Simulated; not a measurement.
**Ta: a trial structure relaxed**

Aim: relax a trial structure of Ta and see where it ends.

Method: DFT PBE, scalar-relativistic, plane waves, PAW.

## 1. The starting structure

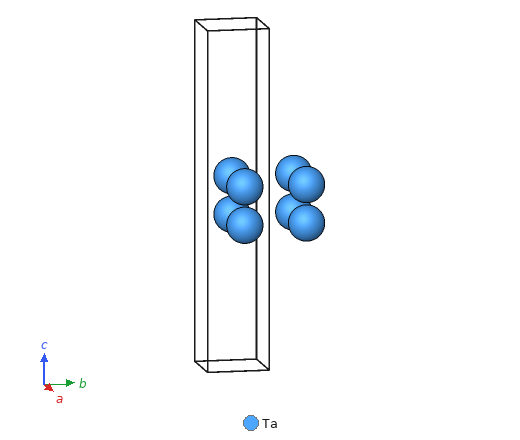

Start, viewed slightly off an axis; tantalum blue. 2×2×1 cells are drawn.

Structure file:

```
Ta
1.0
     2.90489    0.00000    0.00000
     0.00000    2.90489    0.00000
     0.00000    0.00000   16.00000
Ta
2
Cartesian
  1.4524 1.4524 8.9010
  1.4524 1.4524 7.0990
```

The cell is invented: random sheet by layer group and Wyckoff sites. The dimensions are guesses.

It is a sheet, periodic along a and b, with vacuum along c; volumes and pressures of the box carry no meaning, and space groups named for it are those of the box.

## 2. A first look at the guess

Contents of input.yaml:

```yaml
crystal:
  lattice:
    - [2.904888, 0.0, 0.0]
    - [0.0, 2.904888, 0.0]
    - [0.0, 0.0, 16.0]
  atoms:
    - { symbol: Ta, position: [0.5, 0.5, 0.55631015] }
    - { symbol: Ta, position: [0.5, 0.5, 0.44368985] }
  periodic: [true, true, false]
basis:
  ecutwfc: 420
kpoints:
  mp_grid: { grid: [6, 6, 1] }
hamiltonian:
  xc: pbe
scf:
  occupations: { method: gaussian, width: 0.1 }
  lower_state_search: "off"
output:
  forces: true
  stress: true
  eigenvalues: true
```

On the command line:

```sh
$ dft run input.yaml --threads 1 --pin off --max-ram 2048MiB --backend cpu --events-out ev --progress --plain --runs-dir out
```

The session goes on with these runs: a loose first relaxation; final relaxation.

What does the calculation give? Wanted: relaxed cell; area; thickness between outermost nuclei; energy over the standard state; gap on the mesh.

The runs gave:

| quantity | value |
| --- | --- |
| symmetry at the end (tolerance 0.05 Å) | layer group p4/mmm (No. 61) |
| relaxed cell | a = 2.715 Å, b = 2.715 Å, γ = 90.0° |
| area | 3.68 Å²/atom |
| thickness between outermost nuclei | 2.62 Å |
| energy over the standard state | +1.92 eV/atom |
| gap on the mesh | none (metal) |

In words: The layer group p4/mmm (No. 61) is kept, and the area per atom shrinks by 12.7 % from the first guess. It lies above the element's standard state, so it is metastable at best. No finished test with a distortion of lower symmetry is shown, so the end may be a saddle point. Spin-orbit coupling is left out for Ta. Where forces pass 15 eV/Å atoms stand far too close, the PAW spheres overlap strongly and those numbers are rough.

Wall-clock times with 2 atoms in the input, where recorded: PBE single point, 1.6 s; PBE cell relaxation (2 runs), 11 to 35 s each. They ran on one thread of AMD EPYC 9R14 (Zen 4). This isn't a like-for-like benchmark. The hosts were shared with other jobs. The program was a development build.
